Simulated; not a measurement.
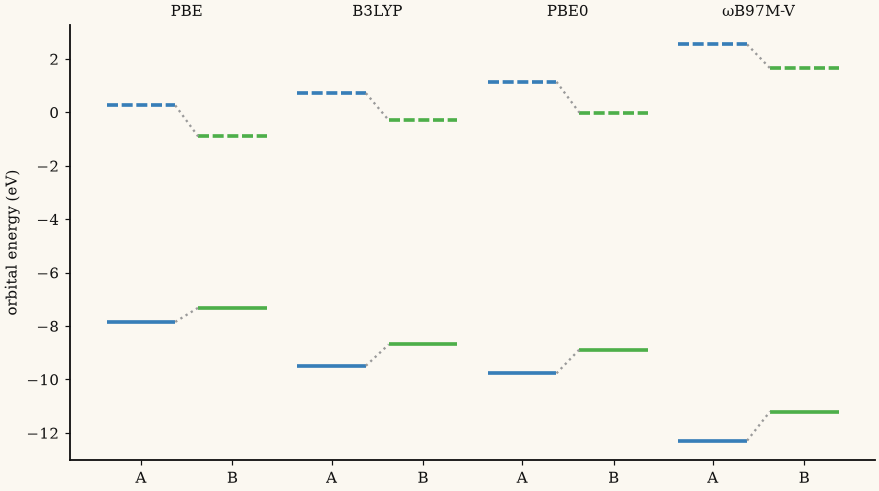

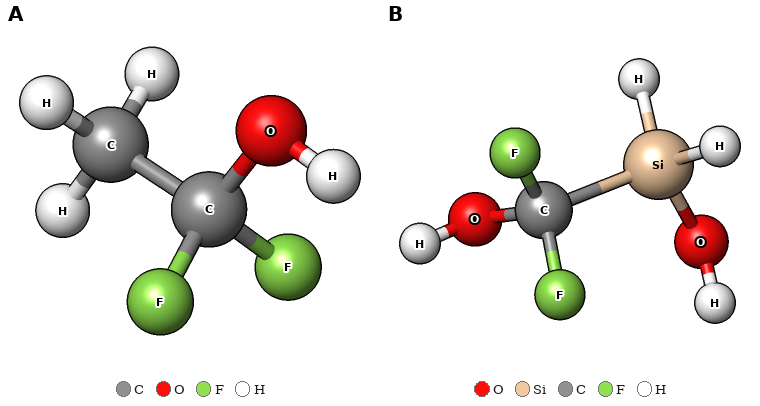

One change: A, C₂H₄F₂O (SMILES CC(O)(F)F), becomes B, CH₄F₂O₂Si (SMILES O[SiH2]C(O)(F)F). CH₃ on C is replaced by SiH₃O (bound through Si). HOMO (solid) and LUMO (dashed) computed in def2-TZVPP at PBE0-D4/def2-TZVP geometries, both minima by their frequencies, gas phase. Empty levels above zero depend strongly on the basis.

> What does the change do to HOMO and LUMO?

PBE: the HOMO rises by 0.53 eV, the LUMO falls by 1.16 eV, and the separation goes from 8.11 to 6.41 eV. B3LYP: the HOMO rises by 0.80 eV, the LUMO falls by 1.02 eV, and the separation goes from 10.21 to 8.39 eV. PBE0: the HOMO rises by 0.89 eV, the LUMO falls by 1.15 eV, and the separation goes from 10.91 to 8.87 eV. ωB97M-V: the HOMO rises by 1.09 eV, the LUMO falls by 0.89 eV, and the separation goes from 14.83 to 12.86 eV.

> Do the functionals agree on the effect?

They agree on the direction for both levels; the HOMO shift lies between 0.53 and 1.09 eV and the LUMO shift between −1.16 and −0.89 eV, while the separations themselves differ by up to 6.7 eV between functionals.

Known limits of this run: one conformer of each flexible molecule.
